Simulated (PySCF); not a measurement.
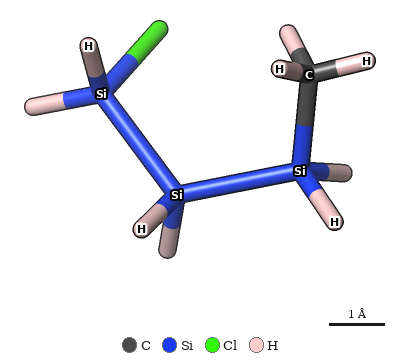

This is the input geometry for a relaxation of CH9ClSi3. A stick model, seen at a tilt.

The start comes from GFN2-xTB. Its atoms were then displaced at random by about 0.01 Å.

These are results of PBE0-D3(BJ)/def2-SVP geometry optimisation, gas phase in PySCF 2.14.0, density-fitted response routines, not measurements.

```xyz
14

C    -1.8026    0.6348    0.7178
Si   -1.4086   -0.7727   -0.4694
Si    0.7920   -0.5663   -1.1606
Si    2.2890    0.4338    0.3634
Cl    1.8345   -0.3033    2.2159
H    -1.1851    0.6468    1.5880
H    -2.8407    0.5994    1.0609
H    -1.6795    1.6321    0.2276
H    -1.6647   -2.0247    0.2594
H    -2.3608   -0.7325   -1.5755
H     1.3455   -1.8825   -1.5239
H     0.9298    0.2187   -2.3895
H     2.0690    1.8934    0.4809
H     3.6751    0.2080    0.1971
```

Q: What does the optimiser find from here?

A: Over 8 geometry steps the energy falls by 27.2 kJ/mol. The largest move after the best rigid fit is that of Cl5, 0.40 Å. By element the largest moves are Cl 0.40 Å, H 0.38 Å, Si 0.17 Å, C 0.15 Å. Near-neighbour distances that change, for instance: Si4–H14 1.414 → 1.492 Å, Si4–Cl5 2.045 → 2.090 Å, Si2–H10 1.460 → 1.498 Å, Si2–Si3 2.316 → 2.350 Å. Bond angles that change, for instance: Si2–Si3–Si4 116.6° → 106.0°, Si3–Si2–H9 112.9° → 107.9°, H11–Si3–H12 103.7° → 108.5°. Cost: 67 s on 1 thread of Arm Neoverse V2, with other jobs on the host.

The structure at the end:

```xyz
14

C    -1.7543    0.7669    0.6597
Si   -1.3375   -0.7582   -0.3627
Si    0.8215   -0.5554   -1.2695
Si    2.1488    0.3680    0.4240
Cl    1.6550   -0.6625    2.1739
H    -1.0452    0.8715    1.4952
H    -2.7683    0.6847    1.0804
H    -1.7104    1.6807    0.0476
H    -1.3672   -1.9891    0.4857
H    -2.3241   -0.9383   -1.4750
H     1.3843   -1.8824   -1.6719
H     0.8496    0.3542   -2.4605
H     1.8197    1.8079    0.6460
H     3.6207    0.2370    0.2195
```

The end point in the same view:

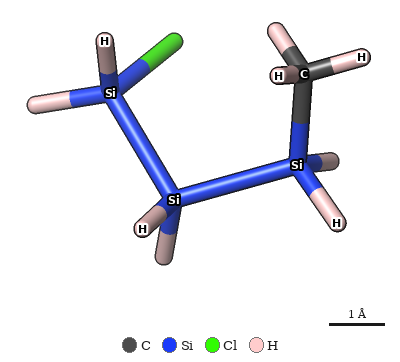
